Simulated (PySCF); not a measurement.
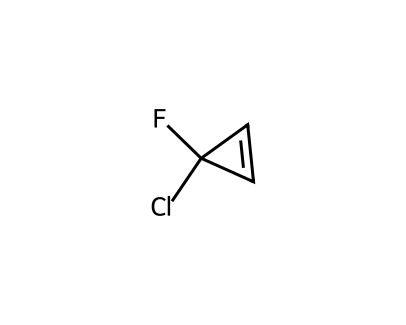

Computed geometry: GFN2-xTB optimisation. No frequency run is at hand to confirm it as a minimum. Method: PBE0/def2-SVPD, gas phase (PySCF 2.14.0). Excitations: vertical, linear response.

Give the HOMO–LUMO gap at this level.

7.28 eV.

Give the lowest vertical singlet excitation at this level.

5.68 eV.

Give the HOMO energy (Kohn–Sham orbital) at this level.

−8.24 eV.

Give the dipole moment at this level.

3.01 D.

The TDDFT PBE0/def2-SVPD run behind this (7 atoms in its input) took 11 s (wall time) on one thread of Intel Xeon Platinum 8259CL, with a peak memory of 0.55 GiB. The host was shared with other jobs.
